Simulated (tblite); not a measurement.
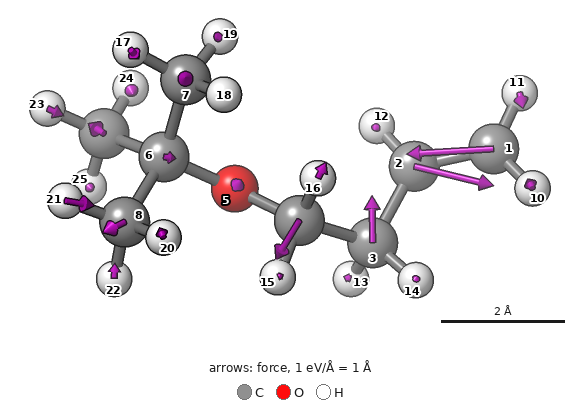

Starting geometry of C₈H₁₆O with the computed forces as purple arrows. The picture is a ball-and-stick view, seen at a tilt.

These are results of GFN2-xTB geometry optimisation, gas phase in tblite 0.8.0, not measurements. 

Q: Is this structure relaxed? If not, where do the atoms go?

A: It isn't relaxed: the largest force vector, on a C atom, is 1.46 eV/Å. The final displacements have little in common with the starting forces (cosine between the two patterns 0.22). After 38 geometry steps the energy has fallen by 1.98 kcal/mol. The atom that moves furthest after the best rigid fit is an H atom (0.10 Å). By element the largest moves are H 0.10 Å, C 0.07 Å, O 0.03 Å. Near-neighbour distances that change, for instance: C–C 1.345 → 1.319 Å, C–C 1.515 → 1.495 Å, C–O 1.422 → 1.408 Å, C–O 1.439 → 1.426 Å. Bond angles that change, for instance: C–C–H 119.6° → 122.1°, H–C–H 118.6° → 116.1°, O–C–H 108.5° → 110.7°.

The GFN2-xTB geometry optimisation behind this (25 atoms in its input) took 0.33 s on one thread of Arm Neoverse V1, with a peak memory of 0.18 GiB. The host was shared with other jobs.
